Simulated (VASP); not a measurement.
# A VASP study of InP (r2SCAN): structure first, properties next, part 2 of 7

What structure and properties does r2SCAN give InP, and how near are they to the measured ones? Left out of this account: 1 further run (core levels: core levels are not valid at this level). The start is a cell from a database of measured crystal structures.

VASP 6.6.1, plane waves and PAW; the level of theory is named at each step.

So far, gap on the k-mesh (eV): step 2 (full relaxation (r2SCAN)) 1.04. The relaxed cell has a = 5.903 Å (conventional setting).

## 3. Second relaxation

Level of this step: r2SCAN; plane waves and PAW (In_d, P) (VASP).

A relaxation keeps the plane waves of the cell it began with, so it is repeated from the new cell, on a basis made for it.

INCAR reads:

```
SYSTEM = InP
PREC = Accurate
ENCUT = 400
EDIFF = 1E-06
NELM = 100
ISMEAR = 0
SIGMA = 0.05
LREAL = .FALSE.
ALGO = Normal
METAGGA = R2SCAN
LASPH = .TRUE.
NBANDS = 15
LORBIT = 11
LWAVE = .FALSE.
LCHARG = .FALSE.
KPAR = 2
IBRION = 2
NSW = 60
ISIF = 3
EDIFFG = -0.01
```

POSCAR reads:

```
InP
1.0
    0.0000000000      2.9514518571      2.9514518571
    2.9514518571      0.0000000000      2.9514518571
    2.9514518571      2.9514518571      0.0000000000
In P
1 1
Direct
    0.0000000000      0.0000000000      0.0000000000
    0.2500000000      0.2500000000      0.2500000000
```

KPOINTS reads:

```
Automatic mesh
0
Gamma
7 7 7
0 0 0
```

Potentials, in the order of the species: In_d and P (PBE family, release 64).

Command:

```console
mpirun -np 2 vasp_std
```

The program printed:

```text
[banner, memory and clock lines left out]
running    2 mpi-ranks, on    1 nodes
 distrk:  each k-point on    1 cores,    2 groups
 distr:  one band on    1 cores,    1 groups

 POSCAR found type information on POSCAR InP
 POSCAR found :  2 types and       2 ions
 [... a notice as in an earlier step ...]

 LDA part: xc-table for (None), standard interpolation
 POSCAR, INCAR and KPOINTS ok, starting setup
 FFT: planning ... GRIDC
 FFT: planning ... GRID_SOFT
 FFT: planning ... GRID
 WAVECAR not read
 entering main loop
       N       E                     dE             d eps       ncg     rms          rms(c)
DAV:   1     0.798110430807E+02    0.79811E+02   -0.75718E+03   607   0.114E+03
DAV:   2    -0.286682174181E+02   -0.10848E+03   -0.10409E+03   649   0.289E+02
DAV:   3    -0.357065321611E+02   -0.70383E+01   -0.70108E+01   775   0.779E+01
DAV:   4    -0.358918179457E+02   -0.18529E+00   -0.18525E+00   813   0.136E+01
DAV:   5    -0.359000505760E+02   -0.82326E-02   -0.82325E-02   884   0.231E+00    0.727E+00
DAV:   6    -0.322988855447E+02    0.36012E+01   -0.16854E+00   768   0.299E+01    0.386E+00
DAV:   7    -0.322830636421E+02    0.15822E-01   -0.26786E-01   691   0.411E+00    0.242E+00
DAV:   8    -0.322923509632E+02   -0.92873E-02   -0.17408E-02   775   0.125E+00    0.107E+00
DAV:   9    -0.322938170584E+02   -0.14661E-02   -0.23010E-03   709   0.395E-01    0.111E-01
DAV:  10    -0.322938304156E+02   -0.13357E-04   -0.37242E-04   817   0.212E-01    0.153E-01
DAV:  11    -0.322938624019E+02   -0.31986E-04   -0.38381E-05   834   0.483E-02    0.998E-02
DAV:  12    -0.322938588293E+02    0.35726E-05   -0.46196E-05   761   0.104E-01    0.754E-02
DAV:  13    -0.322938585178E+02    0.31150E-06   -0.25859E-06   789   0.120E-02
   1 F= -.32293859E+02 E0= -.32293859E+02  d E =-.322939E+02
 curvature:   0.00 expect dE= 0.000E+00 dE for cont linesearch  0.000E+00
 trial: gam= 0.00000 g(F)=  0.100E-44 g(S)=  0.397E-04 ort = 0.000E+00 (trialstep = 0.100E+01)
 search vector abs. value=  0.397E-04
 bond charge predicted
       N       E                     dE             d eps       ncg     rms          rms(c)
DAV:   1    -0.322942893689E+02   -0.43054E-03   -0.10661E-02   754   0.211E+00    0.173E-01
DAV:   2    -0.322939085840E+02    0.38078E-03   -0.74273E-04   775   0.654E-01    0.557E-02
DAV:   3    -0.322938476379E+02    0.60946E-04   -0.16136E-04   775   0.297E-01    0.391E-02
DAV:   4    -0.322938489432E+02   -0.13053E-05   -0.10133E-05   649   0.291E-02    0.401E-02
DAV:   5    -0.322938478680E+02    0.10752E-05   -0.54068E-07   328   0.808E-03    0.308E-02
DAV:   6    -0.322938417234E+02    0.61446E-05   -0.59649E-06   792   0.258E-02    0.167E-02
DAV:   7    -0.322938420821E+02   -0.35865E-06   -0.64931E-07   363   0.832E-03
   2 F= -.32293842E+02 E0= -.32293842E+02  d E =0.164357E-04
 trial-energy change:    0.000016  1 .order    0.000000   -0.000040    0.000040
 step:   0.2616(harm=  0.4976)  dis= 0.00000  next Energy=   -32.293863 (dE=-0.490E-05)
 bond charge predicted
       N       E                     dE             d eps       ncg     rms          rms(c)
DAV:   1    -0.322941020755E+02   -0.26035E-03   -0.59264E-03   747   0.156E+00    0.122E-01
DAV:   2    -0.322938896151E+02    0.21246E-03   -0.40668E-04   768   0.484E-01    0.384E-02
DAV:   3    -0.322938585794E+02    0.31036E-04   -0.85872E-05   768   0.216E-01    0.317E-02
DAV:   4    -0.322938589537E+02   -0.37435E-06   -0.54114E-06   600   0.212E-02
   3 F= -.32293859E+02 E0= -.32293859E+02  d E =-.435894E-06
 curvature:  -0.19 expect dE=-0.561E-06 dE for cont linesearch -0.561E-06
 trial: gam=-0.19704 g(F)=  0.439E-44 g(S)=  0.289E-05 ort = 0.107E-04 (trialstep = 0.852E+00)
 search vector abs. value=  0.211E-06
 reached required accuracy - stopping structural energy minimisation
```

Run time: 2 min. Hardware: 2 MPI ranks of AMD EPYC 7571, shared host; peak memory 0.26 GiB; 3.6 min of CPU time.

From OUTCAR (step 3):

```text
  LATTYP: Found a face centered cubic cell.
 ALAT       =     5.9029037142

The static configuration has the point symmetry T_d .

 Found     20 irreducible k-points:

   ENCUT  =  400.0 eV  29.40 Ry    5.42 a.u.   6.81  6.81  6.81*2*pi/ulx,y,z

   NELECT =      18.0000    total number of electrons

 E-fermi :   5.0670

 k-point     1 :       0.0000    0.0000    0.0000
  band No.  band energies     occupation
    ...
      5      -9.6710      2.00000
      6      -7.0726      2.00000
      7       4.7764      2.00000
      8       4.7764      2.00000
      9       4.7764      2.00000
     10       5.8160      0.00000
     11       9.2143      0.00000
     12       9.2144      0.00000
     13       9.2144      0.00000
     14      13.7843      0.00000
    ...

 k-point     2 :       0.1429    0.0000    0.0000
  band No.  band energies     occupation
    ...
      5      -9.6707      2.00000
      6      -6.8361      2.00000
      7       2.9986      2.00000
      8       4.5430      2.00000
      9       4.5430      2.00000
     10       6.8101      0.00000
     11       9.4517      0.00000
     12       9.5652      0.00000
     13       9.5652      0.00000
     14      13.9255      0.00000
    ...

  Total        0.0063210      0.0063210      0.0063210      0.0000000      0.0000000      0.0000000
  in kB        0.1968653      0.1968653      0.1968653      0.0000000      0.0000000      0.0000000
  external PRESSURE =       0.1968653 kB  Pullay stress =       0.0000000 kB

  energy-cutoff  :      400.00
  volume of cell :       51.44
      direct lattice vectors                 reciprocal lattice vectors
     0.000000000  2.951888164  2.951888164    -0.169383111  0.169383111  0.169383111
     2.951888164 -0.000000000  2.951888164     0.169383111 -0.169383111  0.169383111
     2.951888164  2.951888164  0.000000000     0.169383111  0.169383111 -0.169383111

 POSITION                                       TOTAL-FORCE (eV/Angst)
 -----------------------------------------------------------------------------------
      0.00000      0.00000      0.00000         0.000000      0.000000      0.000000
      1.47594      1.47594      1.47594        -0.000000     -0.000000     -0.000000
 -----------------------------------------------------------------------------------
    total drift:                                0.000003      0.000003      0.000003

  FREE ENERGIE OF THE ION-ELECTRON SYSTEM (eV)
  ---------------------------------------------------
  free  energy   TOTEN  =       -32.2938589537 eV

  energy  without entropy=      -32.2938589537  energy(sigma->0) =      -32.29385895

 total charge
# of ion       s       p       d       tot
------------------------------------------
    1        0.816   0.782   9.900  11.498
    2        1.018   1.505   0.000   2.523
--------------------------------------------------
tot          1.834   2.287   9.900  14.021

[... 5 parts as in an earlier step ...]

[... 6 further parts left out ...]
```

CONTCAR:

```
InP
   1.00000000000000
     0.0000000000000000    2.9518881636261147    2.9518881636261147
     2.9518881636261147   -0.0000000000000000    2.9518881636261147
     2.9518881636261147    2.9518881636261147    0.0000000000000000
  In              P
     1     1
Direct
     0.0000000000000000    0.0000000000000000    0.0000000000000000
     0.2500000000000000    0.2500000000000000    0.2500000000000000
```

Little changed from the start: no atom moved by 0.005 Å and no cell edge by 0.1 %.

Numbers from this step:

```yaml
fermi_energy: 5.067 eV
pressure: 0.01969 GPa
scf_cycles_over_all_ionic_steps: 24
gap_on_the_k_mesh: 1.040 eV
least_direct_gap_on_the_k_mesh: 1.040 eV
```

It ends with forces that vanish by symmetry and a pressure of 0.02 GPa. The volume moved by only 0.04 %, so the volume is settled.

## 4. Single point with fields (r2SCAN)

A single point on the relaxed cell gives a clean self-consistent state, with density, ELF and potential written out.

Edit INCAR of step 3 so:

```diff
@@ -14,7 +14,5 @@
 LWAVE = .FALSE.
-LCHARG = .FALSE.
-KPAR = 2
-IBRION = 2
-NSW = 60
-ISIF = 3
-EDIFFG = -0.01
+LCHARG = .TRUE.
+ISIF = 2
+LELF = .TRUE.
+LVHAR = .TRUE.
```

POSCAR reads:

```
InP
1.0
    0.0000000000      2.9518881636      2.9518881636
    2.9518881636      0.0000000000      2.9518881636
    2.9518881636      2.9518881636      0.0000000000
In P
1 1
Direct
    0.0000000000      0.0000000000      0.0000000000
    0.2500000000      0.2500000000      0.2500000000
```

KPOINTS is that of step 3.

Command:

```console
mpirun -np 2 vasp_std
```

The program printed:

```text
[banner, memory and clock lines left out]
running    2 mpi-ranks, on    1 nodes
 distrk:  each k-point on    2 cores,    1 groups
 distr:  one band on    1 cores,    2 groups

 POSCAR found type information on POSCAR InP
 POSCAR found :  2 types and       2 ions
 [... a notice as in an earlier step ...]

 LDA part: xc-table for (None), standard interpolation
|                                                                             |
|           W    W    AA    RRRRR   N    N  II  N    N   GGGG   !!!           |
|           W    W   A  A   R    R  NN   N  II  NN   N  G    G  !!!           |
|           W    W  A    A  R    R  N N  N  II  N N  N  G       !!!           |
|           W WW W  AAAAAA  RRRRR   N  N N  II  N  N N  G  GGG   !            |
|           WW  WW  A    A  R   R   N   NN  II  N   NN  G    G                |
|           W    W  A    A  R    R  N    N  II  N    N   GGGG   !!!           |
|                                                                             |
|     The number of bands has been changed from the values supplied in        |
|     The orbitals not found in the WAVECAR file will be initialized with     |
|     random numbers, which is usually adequate. For correlated               |
|     calculations, however, you should redo the groundstate calculation.     |
|     I found NBANDS = 15. Now, NBANDS = 16.                                  |
|                                                                             |

 POSCAR, INCAR and KPOINTS ok, starting setup
 FFT: planning ... GRIDC
 FFT: planning ... GRID_SOFT
 FFT: planning ... GRID
 WAVECAR not read
 entering main loop
       N       E                     dE             d eps       ncg     rms          rms(c)
DAV:   1     0.756335337756E+02    0.75634E+02   -0.73804E+03   640   0.105E+03
DAV:   2    -0.293780971251E+02   -0.10501E+03   -0.10042E+03   744   0.269E+02
DAV:   3    -0.357216561713E+02   -0.63436E+01   -0.63232E+01   824   0.673E+01
DAV:   4    -0.358929495833E+02   -0.17129E+00   -0.17126E+00   864   0.123E+01
DAV:   5    -0.359000800373E+02   -0.71305E-02   -0.71303E-02   928   0.193E+00    0.726E+00
DAV:   6    -0.322987609961E+02    0.36013E+01   -0.16361E+00   824   0.280E+01    0.385E+00
DAV:   7    -0.322831277932E+02    0.15633E-01   -0.26522E-01   792   0.386E+00    0.244E+00
DAV:   8    -0.322923045582E+02   -0.91768E-02   -0.16570E-02   888   0.116E+00    0.108E+00
DAV:   9    -0.322938117931E+02   -0.15072E-02   -0.22176E-03   792   0.367E-01    0.126E-01
DAV:  10    -0.322938315858E+02   -0.19793E-04   -0.34095E-04   848   0.194E-01    0.152E-01
DAV:  11    -0.322938677340E+02   -0.36148E-04   -0.42061E-05   808   0.626E-02    0.603E-02
DAV:  12    -0.322938606997E+02    0.70343E-05   -0.35389E-05   824   0.795E-02    0.505E-02
DAV:  13    -0.322938603116E+02    0.38813E-06   -0.26464E-06   776   0.109E-02
   1 F= -.32293860E+02 E0= -.32293860E+02  d E =-.539993E-13
```

Run time: 69 s. Hardware: 2 MPI ranks; peak memory 0.21 GiB.

OUTCAR, selected parts (step 4):

```text
  LATTYP: Found a face centered cubic cell.
 ALAT       =     5.9037763272

The static configuration has the point symmetry T_d .

 Found     20 irreducible k-points:

   k-points           NKPTS =     20   k-points in BZ     NKDIM =     20   number of bands    NBANDS=     16

   NELECT =      18.0000    total number of electrons

 E-fermi :   5.0119

 k-point     1 :       0.0000    0.0000    0.0000
  band No.  band energies     occupation
    ...
      5      -9.6738      2.00000
      6      -7.0725      2.00000
      7       4.7761      2.00000
      8       4.7761      2.00000
      9       4.7761      2.00000
     10       5.8166      0.00000
     11       9.2149      0.00000
     12       9.2149      0.00000
     13       9.2149      0.00000
     14      13.7852      0.00000
    ...

 k-point     2 :       0.1429    0.0000    0.0000
  band No.  band energies     occupation
    ...
      5      -9.6735      2.00000
      6      -6.8360      2.00000
      7       2.9987      2.00000
      8       4.5428      2.00000
      9       4.5428      2.00000
     10       6.8106      0.00000
     11       9.4520      0.00000
     12       9.5657      0.00000
     13       9.5657      0.00000
     14      13.9253      0.00000
    ...

  Total        0.0125402      0.0125402      0.0125402      0.0000000     -0.0000000     -0.0000000
  in kB        0.3905592      0.3905592      0.3905592      0.0000000     -0.0000000     -0.0000000
  external PRESSURE =       0.3905592 kB  Pullay stress =       0.0000000 kB

  energy-cutoff  :      400.00
  volume of cell :       51.44
      direct lattice vectors                 reciprocal lattice vectors
     0.000000000  2.951888164  2.951888164    -0.169383111  0.169383111  0.169383111
     2.951888164  0.000000000  2.951888164     0.169383111 -0.169383111  0.169383111
     2.951888164  2.951888164  0.000000000     0.169383111  0.169383111 -0.169383111

  FREE ENERGIE OF THE ION-ELECTRON SYSTEM (eV)
  ---------------------------------------------------
  free  energy   TOTEN  =       -32.2938603116 eV

  energy  without entropy=      -32.2938603116  energy(sigma->0) =      -32.29386031

 total charge
# of ion       s       p       d       tot
------------------------------------------
    1        0.816   0.782   9.900  11.497
    2        1.018   1.505   0.000   2.523
--------------------------------------------------
tot          1.833   2.287   9.900  14.021

[... 6 parts as in an earlier step ...]

[... 5 further parts left out ...]
```

Numbers from this step:

* SCF cycles: 13
* bands: 16
* Fermi energy: 5.012 eV
* pressure: 0.03906 GPa
* gap on the k-mesh: 1.041 eV
* least direct gap on the k-mesh: 1.041 eV

Valence electrons inside each PAW sphere by angular momentum. Sphere charges, by row:

```csv
atom,s (e),p (e),d (e),tot (e)
In1,0.816,0.782,9.9,11.5
P2,1.018,1.505,0,2.523
```

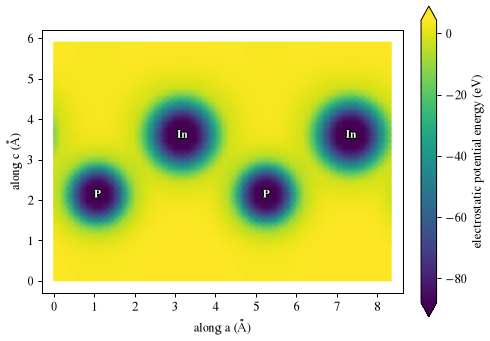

Electrostatic potential energy in the ac plane of a cell with a along [110], b along [-110] and c along [001] of the cube at fractional y = 0.000, with atoms of In and P within 0.2 Å of it. With pseudopotentials it is smooth inside the atoms' cores, unlike the true potential. The map starts off the cell's origin, so that atoms lie inside it.

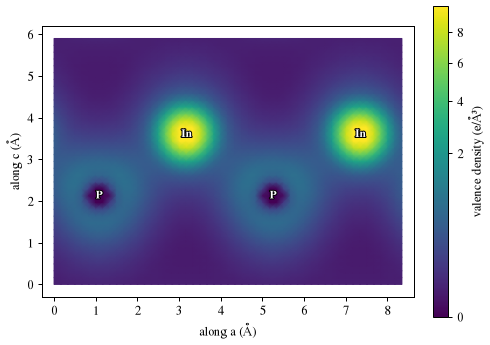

Valence density in the ac plane of a cell with a along [110], b along [-110] and c along [001] of the cube at fractional y = 0.000, with atoms of In and P within 0.2 Å of it. It is the smooth field of the valence electrons, not physical close to the nuclei. The map starts off the cell's origin, so that atoms lie inside it. The colour scale is stretched toward low values.

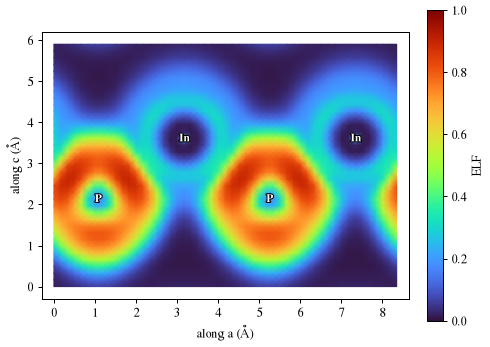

ELF in the ac plane of a cell with a along [110], b along [-110] and c along [001] of the cube at fractional y = 0.000, with atoms of In and P within 0.2 Å of it. It is the smooth field of the valence electrons, not physical close to the nuclei. The map starts off the cell's origin, so that atoms lie inside it.

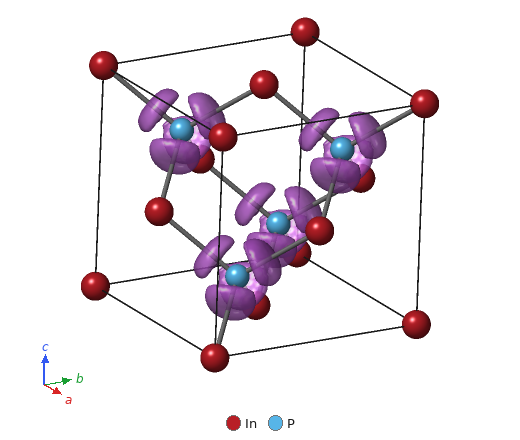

Surface of ELF = 0.81. Bonds to atoms that aren't drawn are left out.

In this run the pressure is 0.04 GPa, small enough to go on.

(Part 2 of 7 ends here.)

[Lines on the potential files, build, host, timing and source positions are cut from VASP's logs without a mark.]

[Logs are printed without paths, hosts, clocks, repeated set-up lines and the standing remarks that a program may print on its own settings, such as how far it seeks lower states.]

[Hosts, paths, dates, database ids (printed as entryN), source tags and the programs' standing remarks are cut or masked in the printed files.]

[A measured line is paired with the nearest computed mode of its activity, which favours agreement.]

[In band tables of VASP the shares of atoms and orbitals are scaled to a sum of 1 inside the atoms' spheres.]
